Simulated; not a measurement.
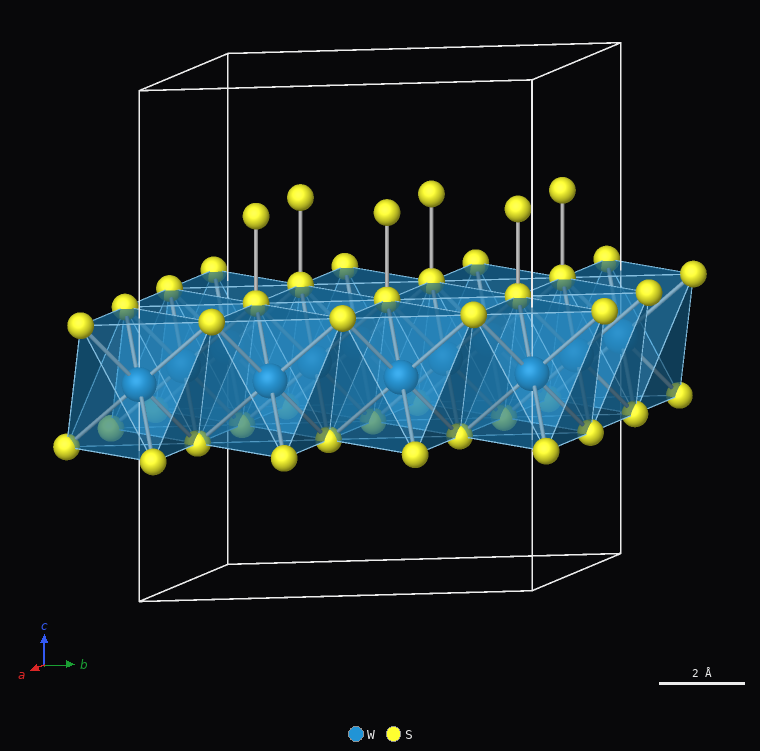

Figure 1. The starting structure (polyhedral view of the 2 × 3 repeat of the cell, with the vacuum cut short, seen slightly off an axis; polyhedra are completed across the faces of the cell). An atom can appear more than once, as a periodic image.

Geometry relaxation, with input and output: WS3 (part 1 of 3)

The run: geometry relaxation of WS3 (slab, 4 atoms in the cell). Method and program: DFT PBE+D3(BJ), scalar-relativistic, plane waves, PAW, PAW set soft_1, spin-polarised.

The input holds or restrains some coordinates. Forces given for the steps count only the free coordinates.

Input
```yaml
crystal:
  lattice:
    - [3.1686763787, 0.0, 0.0]
    - [-1.5843381894, 2.7441542403, 0.0]
    - [0.0, 0.0, 18.6857336998]
  atoms:
    - { symbol: W, position: [0.0, 0.0, 0.2993121351] }
    - { symbol: S, position: [0.3333333333, 0.6666666667, 0.3845572144] }
    - { symbol: S, position: [0.6666666667, 0.3333333333, 0.2140670559] }
    - { symbol: S, position: [0.3333333333, 0.6666666667, 0.4969424187], spin: 2.0 }
basis:
  ecutwfc: 420
kpoints:
  mp_grid: { grid: [9, 9, 1] }
hamiltonian:
  xc: pbe
  pseudopotentials: { kind: paw, paw: { folder: soft_1 } }
  dispersion: d3bj
scf:
  occupations: { method: gaussian, width: 0.1 }
output:
  forces: true
  eigenvalues: true
  populations: true
magnetization:
  spin_polarized: true
relax:
  adjacent_minimum: "off"
  f_tol: 0.025
  max_steps: 16
  constraints: [{ sites: [0, 1, 2] }, { sites: [3], fix: xy }]
efield:
  axis: 3
  dipole_correction: true
  ramp_width: 0.04
```

Machine: 1 thread of Arm Neoverse V2, 24 GiB of memory available, shared host.

Launch command:
```bash
dft run input.yaml --threads 1 --pin off --max-ram 3072MiB --backend cpu --events-out ev --progress --plain --runs-dir out
```

What the program printed
```
Engine: dft, aarch64-unknown-linux-gnu
Pseudopotentials: kind: paw
Pseudopotential: W, paw, valence charge 14, recommended cutoff 420 eV (normal), [file]
Pseudopotential: S, paw, valence charge 6, recommended cutoff 420 eV (normal), [file]
Functional definition: PBE
  parameter kappa = 0.804
  parameter beta = 0.06672455060314922
  exchange = pbe_x(kappa = kappa, mu = beta*pi^2/3)
  correlation = pbe_c(beta = beta)
Crystal: 4 atoms, lattice volume = 162.479 Å³
Basis set: ecut = 420 eV, 3171 PW (Γ), exchange–correlation on 48×48×250 points (8 copies of the dense FFT grid, shifted against one another)
Bands: 21, of which v1, the nominal top of the filled ones, is band 16 counted from 1 (15 counted from 0)
Symmetry: 6 space group operations
k-points: 12 of 81 (time reversal used)
Non-local potential: W, projectors of the file, l = 0: 3, l = 1: 2, l = 2: 2, l = 3: 1
Non-local potential: S, projectors of the file, l = 0: 2, l = 1: 2, l = 2: 1
PAW form: soft (Blöchl's): semilocal exchange-correlation on the pseudo side does not see the compensation charge
PAW one-centre angular grid: W, 590 points (default); XC on 64 Gauss nodes
PAW one-centre angular grid: S, 110 points (default); XC on 64 Gauss nodes
Initial density: superposition of atomic densities (neutral atoms: chi_scale 0, normalization atom)
Starting moments: Σ|m| = 2 μB on 1 of 4 sites
Initial wavefunctions: pseudopotential atomic-orbital guess
Functional: x = pbe(κ = 0.804, μ = 0.2195149727645171), c = pbe(β = 0.06672455060314922)
SCF iter   1: F=—  HF=-13093.319449 eV  |F-HF|=—  |Δ(HF+E_count)|=         —  Δρ=1.84e-2 (↑1.84e-2 ↓1.51e-2)  dr2=3.15e0  dr2_m=1.54e-1  M=0.957 μB ∫|m|=1.077 μB  β_m=0.58  ethr=3.10e-3  p=-0.000 e·Å  D=-1.57e-7 V/Å  ΔV_dip=0.00 eV  dr2_dipole=8.49e-1  V_vac-E_F(+/−)=5.57/5.57 eV  ⟨swp⟩=10.5  Hψ=3684  notcnv=0
Mixer restart at iter 1: flushing history
efield: sawtooth ramp at fractional position 0.8355 (placed from the atoms, in the widest stretch of the axis that holds none; the zero of the levels goes with the place), width 0.0400; the density the first Hamiltonian is built on has a dipole p = -0.000 e·Å; the dipole correction subtracts the counter field D = -1.57e-7 V/Å, which shifts the + side's vacuum level by +0.00 eV against the − side's; the planar-averaged density in the ramp window peaks in size at 4.7e-7 e/Å³
preconditioner: auto → LDOS  [metal: Δε(μ)=0.015 eV  Ē_g=8.912 eV  σ=0.100 eV  W_gap=0.08  n_scr=12 (ndim 8)  ℏωp=14.3 eV  f_vac=0.527  D(μ)=1.79/eV (n_scr^D=8)]
spin=Collinear: LDOS preconditioning applied to the charge; magnetization (m = ρ↑ − ρ↓) channel mixes plain (no charge-response kernel on spin).
SCF iter   2: F=—  HF=-13093.247311 eV  |F-HF|=—  |Δ(HF+E_count)|=   7.21e-2  Δρ=1.16e-2 (↑1.16e-2 ↓1.01e-2)  dr2=9.56e-1  dr2_m=6.79e-2  M=0.725 μB ∫|m|=0.867 μB  β_m=0.52  ethr=3.10e-3  p=0.001 e·Å  D=9.78e-4 V/Å  ΔV_dip=-0.02 eV  dr2_dipole=2.69e-1  V_vac-E_F(+/−)=5.28/5.29 eV  ⟨swp⟩=2.2  Hψ=835  notcnv=0  defer=12
density mixer auto → msr1: a metal under ldos (density of states about μ 0.96 of a free-electron gas's, 12 screened modes)
SCF iter   3: F=—  HF=-13093.469416 eV  |F-HF|=—  |Δ(HF+E_count)|=   2.22e-1  Δρ=3.34e-3 (↑3.05e-3 ↓3.34e-3)  dr2=4.44e-2  dr2_m=9.19e-3  M=0.408 μB ∫|m|=0.518 μB  β_m=0.72  ethr=2.99e-3  p=0.019 e·Å  D=2.16e-2 V/Å  ΔV_dip=-0.40 eV  dr2_dipole=4.23e-3  V_vac-E_F(+/−)=4.59/4.99 eV  ⟨swp⟩=2.8  Hψ=840  notcnv=0  defer=12
SCF iter   4: F=—  HF=-13093.592516 eV  |F-HF|=—  |Δ(HF+E_count)|=         —  Δρ=4.63e-3 (↑3.58e-3 ↓4.63e-3)  dr2=6.02e-2  dr2_m=2.36e-2  M=0.141 μB ∫|m|=0.184 μB  β_m=0.72  ethr=1.39e-4  p=0.024 e·Å  D=2.64e-2 V/Å  ΔV_dip=-0.49 eV  dr2_dipole=1.85e-2  V_vac-E_F(+/−)=4.57/5.06 eV  ⟨swp⟩=2.6  Hψ=962  notcnv=0  defer=7
SCF iter   5: F=—  HF=-13093.573166 eV  |F-HF|=—  |Δ(HF+E_count)|=   1.94e-2  Δρ=1.38e-3 (↑1.09e-3 ↓1.38e-3)  dr2=1.05e-2  dr2_m=2.11e-3  M=0.129 μB ∫|m|=0.144 μB  β_m=0.86  ethr=1.39e-4  p=0.023 e·Å  D=2.59e-2 V/Å  ΔV_dip=-0.48 eV  dr2_dipole=4.78e-3  V_vac-E_F(+/−)=4.51/4.99 eV  ⟨swp⟩=2.3  Hψ=744  notcnv=0  defer=8
SCF iter   6: F=—  HF=-13093.574168 eV  |F-HF|=—  |Δ(HF+E_count)|=   1.00e-3  Δρ=7.36e-4 (↑6.25e-4 ↓7.36e-4)  dr2=1.59e-3  dr2_m=6.25e-4  M=0.088 μB ∫|m|=0.095 μB  β_m=0.72  ethr=3.28e-5  p=0.019 e·Å  D=2.15e-2 V/Å  ΔV_dip=-0.40 eV  dr2_dipole=4.03e-4  V_vac-E_F(+/−)=4.55/4.95 eV  ⟨swp⟩=2.2  Hψ=703  notcnv=0  defer=8
SCF iter   7: F=—  HF=-13093.573963 eV  |F-HF|=—  |Δ(HF+E_count)|=   2.05e-4  Δρ=3.20e-4 (↑3.20e-4 ↓3.00e-4)  dr2=2.92e-5  dr2_m=1.41e-4  M=0.073 μB ∫|m|=0.076 μB  β_m=0.86  ethr=4.96e-6  p=0.019 e·Å  D=2.07e-2 V/Å  ΔV_dip=-0.39 eV  dr2_dipole=2.47e-6  V_vac-E_F(+/−)=4.55/4.93 eV  ⟨swp⟩=2.0  Hψ=770  notcnv=0  defer=8
SCF iter   8: F=—  HF=-13093.574121 eV  |F-HF|=—  |Δ(HF+E_count)|=   1.58e-4  Δρ=2.52e-4 (↑2.36e-4 ↓2.52e-4)  dr2=2.50e-5  dr2_m=8.65e-5  M=0.050 μB ∫|m|=0.052 μB  β_m=0.93  ethr=9.14e-8  p=0.018 e·Å  D=2.04e-2 V/Å  ΔV_dip=-0.38 eV  dr2_dipole=1.48e-6  V_vac-E_F(+/−)=4.55/4.93 eV  ⟨swp⟩=3.2  Hψ=1148  notcnv=0  defer=8
SCF iter   9: F=—  HF=-13093.574171 eV  |F-HF|=—  |Δ(HF+E_count)|=   4.99e-5  Δρ=1.17e-4 (↑1.17e-4 ↓1.09e-4)  dr2=1.83e-5  dr2_m=1.65e-5  M=0.022 μB ∫|m|=0.023 μB  β_m=0.92  ethr=7.80e-8  p=0.018 e·Å  D=2.01e-2 V/Å  ΔV_dip=-0.38 eV  dr2_dipole=1.79e-6  V_vac-E_F(+/−)=4.55/4.92 eV  ⟨swp⟩=3.0  Hψ=1109  notcnv=0  defer=8
SCF iter  10: F=—  HF=-13093.574173 eV  |F-HF|=—  |Δ(HF+E_count)|=   2.51e-6  Δρ=4.31e-5 (↑2.54e-5 ↓4.31e-5)  dr2=3.60e-6  dr2_m=1.42e-6  M=-0.004 μB ∫|m|=0.005 μB  β_m=0.82  ethr=5.72e-8  p=0.018 e·Å  D=2.02e-2 V/Å  ΔV_dip=-0.38 eV  dr2_dipole=6.22e-8  V_vac-E_F(+/−)=4.55/4.93 eV  ⟨swp⟩=3.0  Hψ=1128  notcnv=0  defer=8
SCF iter  11: F=—  HF=-13093.574174 eV  |F-HF|=—  |Δ(HF+E_count)|=   5.65e-7  Δρ=1.22e-5 (↑1.09e-5 ↓1.22e-5)  dr2=2.36e-7  dr2_m=1.75e-7  M=-0.001 μB ∫|m|=0.001 μB  β_m=0.89  ethr=1.13e-8  p=0.018 e·Å  D=2.02e-2 V/Å  ΔV_dip=-0.38 eV  dr2_dipole=9.56e-9  V_vac-E_F(+/−)=4.55/4.93 eV  ⟨swp⟩=2.1  Hψ=792  notcnv=0  defer=8
SCF iter  12: F=—  HF=-13093.574174 eV  |F-HF|=—  |Δ(HF+E_count)|=   2.16e-7  Δρ=3.25e-6 (↑3.25e-6 ↓2.35e-6)  dr2=3.50e-8  dr2_m=8.17e-9  M=-0.000 μB ∫|m|=0.000 μB  β_m=0.89  ethr=7.37e-10  p=0.018 e·Å  D=2.02e-2 V/Å  ΔV_dip=-0.38 eV  dr2_dipole=1.42e-9  V_vac-E_F(+/−)=4.55/4.93 eV  ⟨swp⟩=3.1  Hψ=1052  notcnv=0  defer=8
SCF iter  13: F=-13093.574174 eV  HF=-13093.574174 eV  |F-HF|=1.35e-7  |Δ(HF+E_count)|=   1.21e-8  Δρ=1.73e-6 (↑1.73e-6 ↓1.55e-6)  dr2=1.09e-7  dr2_m=1.41e-9  M=0.000 μB ∫|m|=0.000 μB  ethr=1.09e-10  p=0.018 e·Å  D=2.02e-2 V/Å  ΔV_dip=-0.38 eV  dr2_dipole=3.35e-8  V_vac-E_F(+/−)=4.55/4.93 eV  ⟨swp⟩=5.3  Hψ=1982  notcnv=0
WARN: the starting moments were not kept: the SCF closed with an absolute magnetisation of 3.6e-4 μB, where they sum to 2 μB in size (1 site). That is at most 0.1 of that sum. Measured as dr2_m measures the in/out step, that magnetisation stands 2.3e-8 eV from none, at or under the dr2_threshold of 1.6e-5 eV: it is no larger than a step whose dr2_m would equal this threshold. The system may hold no moment; this SCF shows only that its start led to no more than that. To try another start: raise the starting moments (crystal.atoms[].spin, magnetization.per_species, magnetization.initial_magnetization, or on a non-collinear deck that types none of these the spinor_matrix: blocks that start its atoms; where the total moment is fixed, keep their sum and leave initial_magnetization as it is; typed ones take the place of any that the run laid by itself, positive ones on a crystal's lanthanoids without a Hubbard term where scf.initial_density.shell_occupations: [] is typed) or, if the notice of its spin-set hold's release reads "site moments contracting" or "site moments show no strong build", lengthen the hold (scf.mixing.spin_hold: { on: { confirm: 4 } }). Each may lead to a state that holds a moment. A second SCF, from the converged charge density, with the starting moments and any scf.initial_density.shell_occupations laid on it anew, would have followed, and was not run: the deck does not ask for one (magnetization.retry_lost_moments is false, the default). To let it run, set magnetization.retry_lost_moments: true and run the deck again, where that key's refused combinations let it; where memory then withholds it, that run's warning says so.
SCF 1 converged in 13 iterations: F = -13093.574174 eV  dr2 = 1.09e-7
  greatest PAW one-centre occupation: 0.999 electrons in one spin orbital (limit 2), on the W atom at site 0 (counted from 0), in its partial waves of l = 0
relax step   1: F+E_penalty+E_count = -13093.57417382 eV  Δ(F+E_penalty+E_count) = +0.000e0 eV  max|allowed force component| = 1.882e0 eV/Å  Δτ_max = 0.0000 Å  (13 SCF iters, dr2 threshold 1.56e-5 eV, accepted)
Initial density: handed on by an earlier stage of this run
Starting moments: Σ|m| = 2 μB on 1 of 4 sites; this step starts from the density that it was given
Initial wavefunctions: those handed on with the density
iter 1 solved again at ethr=3.73e-4 eV; its pass at ethr=3.10e-3 eV (dr2=1.19e-1 eV) is discarded
```
